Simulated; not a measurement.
Run report: GaH₃O₂, molecular dynamics (part 1 of 5)

- system: GaH₃O₂
- method: RKS PBE-D4/def2-SVP

It belongs to a series of runs on one base structure; here: dynamics from the start.

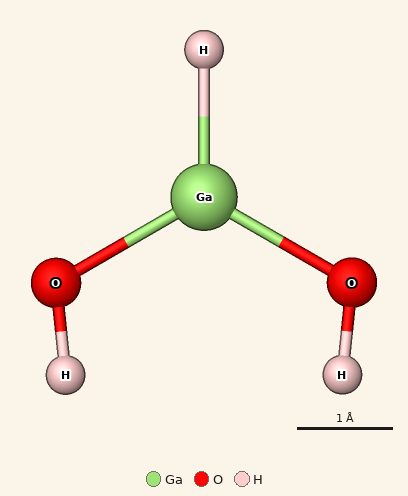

Fig. 1: The input geometry (ball-and-stick view, seen on its broad side). Sticks mark near contacts. Bond lengths as drawn: Ga–H 1.55 Å, Ga–O 1.80 Å and H–O 0.97 Å.

The input
```yaml
crystal:
  periodic: [false, false, false]
  atoms:
    - { symbol: Ga, position_ang: [0.053805, -0.071936, -0.04414] }
    - { symbol: O, position_ang: [-0.034205, -0.092192, 1.757982] }
    - { symbol: H, position_ang: [-0.926381, -0.264576, 2.110134] }
    - { symbol: H, position_ang: [1.409433, 0.199695, -0.751143] }
    - { symbol: O, position_ang: [-1.431056, -0.365786, -1.026202] }
    - { symbol: H, position_ang: [-2.231396, -0.533306, -0.49603] }
basis:
  gaussian: { orbitals: def2-SVP }
hamiltonian:
  xc: pbe
  dispersion: d4
md:
  timestep: 0.5
  n_steps: 250
  ensemble: nve
  temperature: 300.0
  initial_velocities: maxwell_boltzmann
  seed: 436679
  masses: [{ species: H, mass: 2.014 }]
```

Launch command:
```bash
dft run input.yaml --threads 2 --pin off --max-ram 3072MiB --backend cpu --events-out ev --progress --plain --runs-dir out
```

The program's output
```
Engine: dft, x86_64-unknown-linux-gnu
Functional definition: PBE
  parameter kappa = 0.804
  parameter beta = 0.06672455060314922
  exchange = pbe_x(kappa = kappa, mu = beta*pi^2/3)
  correlation = pbe_c(beta = beta)
815 factors; their error is unknown
mean field evaluation 1: about -56487.4464 eV, gradient 8.5e1 eV
mean field evaluation 2: about -56421.9266 eV, gradient 1.9e2 eV
mean field evaluation 4: about -56499.8239 eV, gradient 7.6e0 eV
mean field evaluation 8: about -56499.9575 eV, gradient 1.2e-1 eV
mean field evaluation 16: about -56499.9256 eV, gradient 2.7e-5 eV
mean field -56499.92557884 eV, -2076.3339679975 hartree, gradient 2.7e-5 eV, S^2 0.000000; 0 other end points of the search recorded, 0 dependent functions left out
the calculation of the forces begins
reference -56499.92561419 eV, -2076.3339692965 hartree; 25, 25 occupied and 50, 50 virtual orbitals, 815 factors
md step     0: t =     0.00 fs  T =   300.0 K  F+E_penalty+E_count = -56500.00574099 eV  E_kin = 0.155112 eV  conserved = -56499.85062899 eV  (25 SCF iters)
these checks for a lower state are left out or cut short: starts, cluster_reference, orbital_swaps, neighbouring_geometries, increment
815 factors; their error is unknown
mean field -56499.92308594 eV, -2076.3338763851 hartree, gradient 7.1e-5 eV, S^2 0.000000; 0 other end points of the search recorded, 0 dependent functions left out
the calculation of the forces begins
reference -56499.92312127 eV, -2076.3338776834 hartree; 25, 25 occupied and 50, 50 virtual orbitals, 815 factors
md step     1: t =     0.50 fs  T =   295.3 K  F+E_penalty+E_count = -56500.00327242 eV  E_kin = 0.152667 eV  conserved = -56499.85060547 eV  (25 SCF iters)
[... from here on the SCF iterations and repeated set-up lines of each step are left out, up to the last step ...]
md step     2: t =     1.00 fs  T =   282.1 K  F+E_penalty+E_count = -56499.99638795 eV  E_kin = 0.145873 eV  conserved = -56499.85051445 eV  (25 SCF iters)
md step     3: t =     1.50 fs  T =   263.4 K  F+E_penalty+E_count = -56499.98655306 eV  E_kin = 0.136177 eV  conserved = -56499.85037594 eV  (25 SCF iters)
md step     4: t =     2.00 fs  T =   243.2 K  F+E_penalty+E_count = -56499.97595284 eV  E_kin = 0.125723 eV  conserved = -56499.85023022 eV  (25 SCF iters)
md step     5: t =     2.50 fs  T =   225.8 K  F+E_penalty+E_count = -56499.96686298 eV  E_kin = 0.116737 eV  conserved = -56499.85012579 eV  (25 SCF iters)
md step     6: t =     3.00 fs  T =   214.3 K  F+E_penalty+E_count = -56499.96090723 eV  E_kin = 0.110808 eV  conserved = -56499.85009938 eV  (25 SCF iters)
md step     7: t =     3.50 fs  T =   209.5 K  F+E_penalty+E_count = -56499.95849939 eV  E_kin = 0.108340 eV  conserved = -56499.85015894 eV  (25 SCF iters)
md step     8: t =     4.00 fs  T =   209.7 K  F+E_penalty+E_count = -56499.95872266 eV  E_kin = 0.108443 eV  conserved = -56499.85027991 eV  (25 SCF iters)
md step     9: t =     4.50 fs  T =   211.4 K  F+E_penalty+E_count = -56499.95970128 eV  E_kin = 0.109284 eV  conserved = -56499.85041705 eV  (25 SCF iters)
md step    10: t =     5.00 fs  T =   210.4 K  F+E_penalty+E_count = -56499.95928773 eV  E_kin = 0.108763 eV  conserved = -56499.85052520 eV  (25 SCF iters)
md step    11: t =     5.50 fs  T =   203.4 K  F+E_penalty+E_count = -56499.95576509 eV  E_kin = 0.105191 eV  conserved = -56499.85057447 eV  (25 SCF iters)
md step    12: t =     6.00 fs  T =   189.1 K  F+E_penalty+E_count = -56499.94832018 eV  E_kin = 0.097763 eV  conserved = -56499.85055689 eV  (25 SCF iters)
md step    13: t =     6.50 fs  T =   167.7 K  F+E_penalty+E_count = -56499.93718559 eV  E_kin = 0.086703 eV  conserved = -56499.85048279 eV  (25 SCF iters)
md step    14: t =     7.00 fs  T =   141.4 K  F+E_penalty+E_count = -56499.92349268 eV  E_kin = 0.073119 eV  conserved = -56499.85037351 eV  (25 SCF iters)
md step    15: t =     7.50 fs  T =   113.5 K  F+E_penalty+E_count = -56499.90894434 eV  E_kin = 0.058690 eV  conserved = -56499.85025408 eV  (25 SCF iters)
md step    16: t =     8.00 fs  T =    87.6 K  F+E_penalty+E_count = -56499.89541875 eV  E_kin = 0.045270 eV  conserved = -56499.85014826 eV  (25 SCF iters)
md step    17: t =     8.50 fs  T =    66.7 K  F+E_penalty+E_count = -56499.88458628 eV  E_kin = 0.034510 eV  conserved = -56499.85007598 eV  (25 SCF iters)
md step    18: t =     9.00 fs  T =    53.3 K  F+E_penalty+E_count = -56499.87759060 eV  E_kin = 0.027540 eV  conserved = -56499.85005049 eV  (26 SCF iters)
md step    19: t =     9.50 fs  T =    47.9 K  F+E_penalty+E_count = -56499.87483317 eV  E_kin = 0.024756 eV  conserved = -56499.85007728 eV  (26 SCF iters)
md step    20: t =    10.00 fs  T =    49.8 K  F+E_penalty+E_count = -56499.87588812 eV  E_kin = 0.025736 eV  conserved = -56499.85015258 eV  (26 SCF iters)
md step    21: t =    10.50 fs  T =    56.7 K  F+E_penalty+E_count = -56499.87956943 eV  E_kin = 0.029307 eV  conserved = -56499.85026227 eV  (26 SCF iters)
md step    22: t =    11.00 fs  T =    65.3 K  F+E_penalty+E_count = -56499.88416021 eV  E_kin = 0.033777 eV  conserved = -56499.85038333 eV  (25 SCF iters)
md step    23: t =    11.50 fs  T =    72.1 K  F+E_penalty+E_count = -56499.88778619 eV  E_kin = 0.037300 eV  conserved = -56499.85048619 eV  (25 SCF iters)
md step    24: t =    12.00 fs  T =    74.2 K  F+E_penalty+E_count = -56499.88888558 eV  E_kin = 0.038345 eV  conserved = -56499.85054046 eV  (25 SCF iters)
md step    25: t =    12.50 fs  T =    69.9 K  F+E_penalty+E_count = -56499.88668118 eV  E_kin = 0.036158 eV  conserved = -56499.85052367 eV  (25 SCF iters)
md step    26: t =    13.00 fs  T =    60.1 K  F+E_penalty+E_count = -56499.88151672 eV  E_kin = 0.031085 eV  conserved = -56499.85043161 eV  (25 SCF iters)
md step    27: t =    13.50 fs  T =    47.6 K  F+E_penalty+E_count = -56499.87490127 eV  E_kin = 0.024615 eV  conserved = -56499.85028580 eV  (26 SCF iters)
md step    28: t =    14.00 fs  T =    36.8 K  F+E_penalty+E_count = -56499.86915550 eV  E_kin = 0.019024 eV  conserved = -56499.85013192 eV  (26 SCF iters)
md step    29: t =    14.50 fs  T =    32.2 K  F+E_penalty+E_count = -56499.86669633 eV  E_kin = 0.016671 eV  conserved = -56499.85002521 eV  (26 SCF iters)
md step    30: t =    15.00 fs  T =    37.1 K  F+E_penalty+E_count = -56499.86918885 eV  E_kin = 0.019182 eV  conserved = -56499.85000676 eV  (19 SCF iters)
md step    31: t =    15.50 fs  T =    51.9 K  F+E_penalty+E_count = -56499.87692027 eV  E_kin = 0.026836 eV  conserved = -56499.85008396 eV  (22 SCF iters)
md step    32: t =    16.00 fs  T =    74.4 K  F+E_penalty+E_count = -56499.88868642 eV  E_kin = 0.038459 eV  conserved = -56499.85022729 eV  (25 SCF iters)
md step    33: t =    16.50 fs  T =   100.3 K  F+E_penalty+E_count = -56499.90223725 eV  E_kin = 0.051851 eV  conserved = -56499.85038597 eV  (25 SCF iters)
md step    34: t =    17.00 fs  T =   124.8 K  F+E_penalty+E_count = -56499.91505400 eV  E_kin = 0.064543 eV  conserved = -56499.85051103 eV  (25 SCF iters)
md step    35: t =    17.50 fs  T =   144.2 K  F+E_penalty+E_count = -56499.92511152 eV  E_kin = 0.074539 eV  conserved = -56499.85057266 eV  (25 SCF iters)
md step    36: t =    18.00 fs  T =   156.3 K  F+E_penalty+E_count = -56499.93135890 eV  E_kin = 0.080794 eV  conserved = -56499.85056513 eV  (25 SCF iters)
md step    37: t =    18.50 fs  T =   161.2 K  F+E_penalty+E_count = -56499.93383335 eV  E_kin = 0.083332 eV  conserved = -56499.85050121 eV  (25 SCF iters)
md step    38: t =    19.00 fs  T =   160.7 K  F+E_penalty+E_count = -56499.93347818 eV  E_kin = 0.083075 eV  conserved = -56499.85040349 eV  (25 SCF iters)
md step    39: t =    19.50 fs  T =   157.6 K  F+E_penalty+E_count = -56499.93179622 eV  E_kin = 0.081499 eV  conserved = -56499.85029687 eV  (25 SCF iters)
md step    40: t =    20.00 fs  T =   155.2 K  F+E_penalty+E_count = -56499.93045673 eV  E_kin = 0.080253 eV  conserved = -56499.85020323 eV  (25 SCF iters)
md step    41: t =    20.50 fs  T =   156.3 K  F+E_penalty+E_count = -56499.93093494 eV  E_kin = 0.080794 eV  conserved = -56499.85014056 eV  (25 SCF iters)
md step    42: t =    21.00 fs  T =   162.7 K  F+E_penalty+E_count = -56499.93422064 eV  E_kin = 0.084100 eV  conserved = -56499.85012072 eV  (25 SCF iters)
md step    43: t =    21.50 fs  T =   175.0 K  F+E_penalty+E_count = -56499.94062402 eV  E_kin = 0.090476 eV  conserved = -56499.85014851 eV  (26 SCF iters)
md step    44: t =    22.00 fs  T =   192.4 K  F+E_penalty+E_count = -56499.94969791 eV  E_kin = 0.099477 eV  conserved = -56499.85022052 eV  (26 SCF iters)
md step    45: t =    22.50 fs  T =   212.7 K  F+E_penalty+E_count = -56499.96029501 eV  E_kin = 0.109970 eV  conserved = -56499.85032470 eV  (25 SCF iters)
md step    46: t =    23.00 fs  T =   232.7 K  F+E_penalty+E_count = -56499.97076661 eV  E_kin = 0.120326 eV  conserved = -56499.85044045 eV  (25 SCF iters)
md step    47: t =    23.50 fs  T =   249.0 K  F+E_penalty+E_count = -56499.97929178 eV  E_kin = 0.128750 eV  conserved = -56499.85054183 eV  (25 SCF iters)
md step    48: t =    24.00 fs  T =   258.6 K  F+E_penalty+E_count = -56499.98429125 eV  E_kin = 0.133689 eV  conserved = -56499.85060179 eV  (25 SCF iters)
md step    49: t =    24.50 fs  T =   259.7 K  F+E_penalty+E_count = -56499.98484951 eV  E_kin = 0.134250 eV  conserved = -56499.85059968 eV  (25 SCF iters)
md step    50: t =    25.00 fs  T =   252.4 K  F+E_penalty+E_count = -56499.98103100 eV  E_kin = 0.130502 eV  conserved = -56499.85052906 eV  (25 SCF iters)
md step    51: t =    25.50 fs  T =   239.0 K  F+E_penalty+E_count = -56499.97396557 eV  E_kin = 0.123561 eV  conserved = -56499.85040436 eV  (25 SCF iters)
md step    52: t =    26.00 fs  T =   223.1 K  F+E_penalty+E_count = -56499.96561058 eV  E_kin = 0.115349 eV  conserved = -56499.85026110 eV  (25 SCF iters)
md step    53: t =    26.50 fs  T =   209.0 K  F+E_penalty+E_count = -56499.95819783 eV  E_kin = 0.108052 eV  conserved = -56499.85014553 eV  (25 SCF iters)
md step    54: t =    27.00 fs  T =   200.0 K  F+E_penalty+E_count = -56499.95352236 eV  E_kin = 0.103425 eV  conserved = -56499.85009689 eV  (25 SCF iters)
md step    55: t =    27.50 fs  T =   197.7 K  F+E_penalty+E_count = -56499.95234207 eV  E_kin = 0.102212 eV  conserved = -56499.85013046 eV  (25 SCF iters)
md step    56: t =    28.00 fs  T =   201.0 K  F+E_penalty+E_count = -56499.95414432 eV  E_kin = 0.103913 eV  conserved = -56499.85023083 eV  (25 SCF iters)
md step    57: t =    28.50 fs  T =   207.0 K  F+E_penalty+E_count = -56499.95737665 eV  E_kin = 0.107017 eV  conserved = -56499.85036003 eV  (25 SCF iters)
md step    58: t =    29.00 fs  T =   211.9 K  F+E_penalty+E_count = -56499.96002107 eV  E_kin = 0.109546 eV  conserved = -56499.85047518 eV  (25 SCF iters)
md step    59: t =    29.50 fs  T =   212.2 K  F+E_penalty+E_count = -56499.96025364 eV  E_kin = 0.109709 eV  conserved = -56499.85054457 eV  (25 SCF iters)
md step    60: t =    30.00 fs  T =   205.8 K  F+E_penalty+E_count = -56499.95694536 eV  E_kin = 0.106390 eV  conserved = -56499.85055509 eV  (25 SCF iters)
md step    61: t =    30.50 fs  T =   192.2 K  F+E_penalty+E_count = -56499.94988260 eV  E_kin = 0.099372 eV  conserved = -56499.85051090 eV  (25 SCF iters)
md step    62: t =    31.00 fs  T =   172.7 K  F+E_penalty+E_count = -56499.93971793 eV  E_kin = 0.089290 eV  conserved = -56499.85042745 eV  (25 SCF iters)
md step    63: t =    31.50 fs  T =   149.7 K  F+E_penalty+E_count = -56499.92773773 eV  E_kin = 0.077413 eV  conserved = -56499.85032490 eV  (25 SCF iters)
md step    64: t =    32.00 fs  T =   126.3 K  F+E_penalty+E_count = -56499.91554559 eV  E_kin = 0.065322 eV  conserved = -56499.85022390 eV  (25 SCF iters)
md step    65: t =    32.50 fs  T =   105.6 K  F+E_penalty+E_count = -56499.90473420 eV  E_kin = 0.054592 eV  conserved = -56499.85014237 eV  (25 SCF iters)
md step    66: t =    33.00 fs  T =    89.9 K  F+E_penalty+E_count = -56499.89659362 eV  E_kin = 0.046499 eV  conserved = -56499.85009433 eV  (28 SCF iters)
md step    67: t =    33.50 fs  T =    80.8 K  F+E_penalty+E_count = -56499.89188357 eV  E_kin = 0.041795 eV  conserved = -56499.85008830 eV  (28 SCF iters)
md step    68: t =    34.00 fs  T =    78.5 K  F+E_penalty+E_count = -56499.89069539 eV  E_kin = 0.040569 eV  conserved = -56499.85012637 eV  (27 SCF iters)
md step    69: t =    34.50 fs  T =    81.7 K  F+E_penalty+E_count = -56499.89242374 eV  E_kin = 0.042221 eV  conserved = -56499.85020259 eV  (27 SCF iters)
md step    70: t =    35.00 fs  T =    88.1 K  F+E_penalty+E_count = -56499.89586534 eV  E_kin = 0.045562 eV  conserved = -56499.85030321 eV  (27 SCF iters)
md step    71: t =    35.50 fs  T =    94.8 K  F+E_penalty+E_count = -56499.89944376 eV  E_kin = 0.049036 eV  conserved = -56499.85040776 eV  (27 SCF iters)
md step    72: t =    36.00 fs  T =    98.7 K  F+E_penalty+E_count = -56499.90154005 eV  E_kin = 0.051049 eV  conserved = -56499.85049150 eV  (27 SCF iters)
md step    73: t =    36.50 fs  T =    97.4 K  F+E_penalty+E_count = -56499.90088331 eV  E_kin = 0.050353 eV  conserved = -56499.85053052 eV  (27 SCF iters)
md step    74: t =    37.00 fs  T =    89.8 K  F+E_penalty+E_count = -56499.89692322 eV  E_kin = 0.046415 eV  conserved = -56499.85050810 eV  (27 SCF iters)
md step    75: t =    37.50 fs  T =    76.7 K  F+E_penalty+E_count = -56499.89008013 eV  E_kin = 0.039658 eV  conserved = -56499.85042223 eV  (27 SCF iters)
md step    76: t =    38.00 fs  T =    60.9 K  F+E_penalty+E_count = -56499.88175955 eV  E_kin = 0.031469 eV  conserved = -56499.85029094 eV  (27 SCF iters)
md step    77: t =    38.50 fs  T =    46.2 K  F+E_penalty+E_count = -56499.87405622 eV  E_kin = 0.023905 eV  conserved = -56499.85015108 eV  (27 SCF iters)
md step    78: t =    39.00 fs  T =    37.0 K  F+E_penalty+E_count = -56499.86917508 eV  E_kin = 0.019127 eV  conserved = -56499.85004768 eV  (28 SCF iters)
md step    79: t =    39.50 fs  T =    36.2 K  F+E_penalty+E_count = -56499.86873623 eV  E_kin = 0.018720 eV  conserved = -56499.85001650 eV  (25 SCF iters)
md step    80: t =    40.00 fs  T =    44.8 K  F+E_penalty+E_count = -56499.87322778 eV  E_kin = 0.023160 eV  conserved = -56499.85006822 eV  (22 SCF iters)
md step    81: t =    40.50 fs  T =    61.2 K  F+E_penalty+E_count = -56499.88184219 eV  E_kin = 0.031658 eV  conserved = -56499.85018381 eV  (28 SCF iters)
md step    82: t =    41.00 fs  T =    82.1 K  F+E_penalty+E_count = -56499.89276520 eV  E_kin = 0.042441 eV  conserved = -56499.85032382 eV  (28 SCF iters)
md step    83: t =    41.50 fs  T =   103.2 K  F+E_penalty+E_count = -56499.90377932 eV  E_kin = 0.053334 eV  conserved = -56499.85044573 eV  (27 SCF iters)
md step    84: t =    42.00 fs  T =   120.7 K  F+E_penalty+E_count = -56499.91292421 eV  E_kin = 0.062405 eV  conserved = -56499.85051910 eV  (27 SCF iters)
md step    85: t =    42.50 fs  T =   132.4 K  F+E_penalty+E_count = -56499.91898188 eV  E_kin = 0.068450 eV  conserved = -56499.85053224 eV  (27 SCF iters)
md step    86: t =    43.00 fs  T =   137.7 K  F+E_penalty+E_count = -56499.92167714 eV  E_kin = 0.071187 eV  conserved = -56499.85049063 eV  (27 SCF iters)
md step    87: t =    43.50 fs  T =   137.7 K  F+E_penalty+E_count = -56499.92160991 eV  E_kin = 0.071199 eV  conserved = -56499.85041041 eV  (27 SCF iters)
md step    88: t =    44.00 fs  T =   134.8 K  F+E_penalty+E_count = -56499.92000820 eV  E_kin = 0.069696 eV  conserved = -56499.85031264 eV  (27 SCF iters)
md step    89: t =    44.50 fs  T =   131.9 K  F+E_penalty+E_count = -56499.91839746 eV  E_kin = 0.068179 eV  conserved = -56499.85021854 eV  (28 SCF iters)
md step    90: t =    45.00 fs  T =   131.7 K  F+E_penalty+E_count = -56499.91826156 eV  E_kin = 0.068115 eV  conserved = -56499.85014629 eV  (28 SCF iters)
md step    91: t =    45.50 fs  T =   136.6 K  F+E_penalty+E_count = -56499.92074534 eV  E_kin = 0.070636 eV  conserved = -56499.85010969 eV  (27 SCF iters)
md step    92: t =    46.00 fs  T =   147.6 K  F+E_penalty+E_count = -56499.92643006 eV  E_kin = 0.076314 eV  conserved = -56499.85011649 eV  (27 SCF iters)
md step    93: t =    46.50 fs  T =   164.5 K  F+E_penalty+E_count = -56499.93520760 eV  E_kin = 0.085040 eV  conserved = -56499.85016728 eV  (27 SCF iters)
md step    94: t =    47.00 fs  T =   185.7 K  F+E_penalty+E_count = -56499.94627255 eV  E_kin = 0.096018 eV  conserved = -56499.85025478 eV  (27 SCF iters)
md step    95: t =    47.50 fs  T =   208.6 K  F+E_penalty+E_count = -56499.95824194 eV  E_kin = 0.107878 eV  conserved = -56499.85036410 eV  (27 SCF iters)
md step    96: t =    48.00 fs  T =   230.0 K  F+E_penalty+E_count = -56499.96939794 eV  E_kin = 0.118924 eV  conserved = -56499.85047417 eV  (27 SCF iters)
md step    97: t =    48.50 fs  T =   246.5 K  F+E_penalty+E_count = -56499.97802855 eV  E_kin = 0.127469 eV  conserved = -56499.85055987 eV  (27 SCF iters)
md step    98: t =    49.00 fs  T =   255.7 K  F+E_penalty+E_count = -56499.98282059 eV  E_kin = 0.132223 eV  conserved = -56499.85059784 eV  (25 SCF iters)
md step    99: t =    49.50 fs  T =   256.6 K  F+E_penalty+E_count = -56499.98322361 eV  E_kin = 0.132651 eV  conserved = -56499.85057252 eV  (27 SCF iters)
md step   100: t =    50.00 fs  T =   249.9 K  F+E_penalty+E_count = -56499.97968077 eV  E_kin = 0.129197 eV  conserved = -56499.85048404 eV  (27 SCF iters)
md step   101: t =    50.50 fs  T =   238.4 K  F+E_penalty+E_count = -56499.97361136 eV  E_kin = 0.123258 eV  conserved = -56499.85035297 eV  (27 SCF iters)
md step   102: t =    51.00 fs  T =   226.0 K  F+E_penalty+E_count = -56499.96707655 eV  E_kin = 0.116858 eV  conserved = -56499.85021872 eV  (27 SCF iters)
md step   103: t =    51.50 fs  T =   216.7 K  F+E_penalty+E_count = -56499.96216898 eV  E_kin = 0.112042 eV  conserved = -56499.85012674 eV  (27 SCF iters)
md step   104: t =    52.00 fs  T =   213.1 K  F+E_penalty+E_count = -56499.96031633 eV  E_kin = 0.110206 eV  conserved = -56499.85011032 eV  (27 SCF iters)
md step   105: t =    52.50 fs  T =   215.8 K  F+E_penalty+E_count = -56499.96177625 eV  E_kin = 0.111601 eV  conserved = -56499.85017517 eV  (27 SCF iters)
md step   106: t =    53.00 fs  T =   222.9 K  F+E_penalty+E_count = -56499.96555091 eV  E_kin = 0.115254 eV  conserved = -56499.85029678 eV  (25 SCF iters)
md step   107: t =    53.50 fs  T =   230.8 K  F+E_penalty+E_count = -56499.96975974 eV  E_kin = 0.119328 eV  conserved = -56499.85043187 eV  (25 SCF iters)
md step   108: t =    54.00 fs  T =   235.5 K  F+E_penalty+E_count = -56499.97229753 eV  E_kin = 0.121760 eV  conserved = -56499.85053753 eV  (25 SCF iters)
md step   109: t =    54.50 fs  T =   233.9 K  F+E_penalty+E_count = -56499.97149769 eV  E_kin = 0.120912 eV  conserved = -56499.85058583 eV  (25 SCF iters)
md step   110: t =    55.00 fs  T =   224.4 K  F+E_penalty+E_count = -56499.96657446 eV  E_kin = 0.116005 eV  conserved = -56499.85056958 eV  (25 SCF iters)
md step   111: t =    55.50 fs  T =   207.4 K  F+E_penalty+E_count = -56499.95775257 eV  E_kin = 0.107254 eV  conserved = -56499.85049869 eV  (25 SCF iters)
md step   112: t =    56.00 fs  T =   185.2 K  F+E_penalty+E_count = -56499.94612550 eV  E_kin = 0.095732 eV  conserved = -56499.85039335 eV  (25 SCF iters)
md step   113: t =    56.50 fs  T =   160.7 K  F+E_penalty+E_count = -56499.93334395 eV  E_kin = 0.083066 eV  conserved = -56499.85027755 eV  (25 SCF iters)
md step   114: t =    57.00 fs  T =   137.4 K  F+E_penalty+E_count = -56499.92123706 eV  E_kin = 0.071063 eV  conserved = -56499.85017404 eV  (25 SCF iters)
md step   115: t =    57.50 fs  T =   118.6 K  F+E_penalty+E_count = -56499.91144494 eV  E_kin = 0.061343 eV  conserved = -56499.85010185 eV  (25 SCF iters)
md step   116: t =    58.00 fs  T =   106.4 K  F+E_penalty+E_count = -56499.90511086 eV  E_kin = 0.055037 eV  conserved = -56499.85007415 eV  (25 SCF iters)
md step   117: t =    58.50 fs  T =   101.7 K  F+E_penalty+E_count = -56499.90266869 eV  E_kin = 0.052572 eV  conserved = -56499.85009696 eV  (25 SCF iters)
md step   118: t =    59.00 fs  T =   103.6 K  F+E_penalty+E_count = -56499.90375190 eV  E_kin = 0.053585 eV  conserved = -56499.85016721 eV  (25 SCF iters)
md step   119: t =    59.50 fs  T =   110.2 K  F+E_penalty+E_count = -56499.90724740 eV  E_kin = 0.056975 eV  conserved = -56499.85027260 eV  (25 SCF iters)
md step   120: t =    60.00 fs  T =   118.2 K  F+E_penalty+E_count = -56499.91150060 eV  E_kin = 0.061109 eV  conserved = -56499.85039146 eV  (25 SCF iters)
md step   121: t =    60.50 fs  T =   124.1 K  F+E_penalty+E_count = -56499.91466356 eV  E_kin = 0.064168 eV  conserved = -56499.85049585 eV  (25 SCF iters)
md step   122: t =    61.00 fs  T =   124.9 K  F+E_penalty+E_count = -56499.91514214 eV  E_kin = 0.064586 eV  conserved = -56499.85055595 eV  (25 SCF iters)
```

The PBE-D4/def2-SVP dynamics run behind this (6 atoms in its input) took 3.5 min of wall time on 2 threads of AMD EPYC 7R43 (Zen 3), with a peak memory of 0.14 GiB. The host was shared with other jobs. The program was a development build.
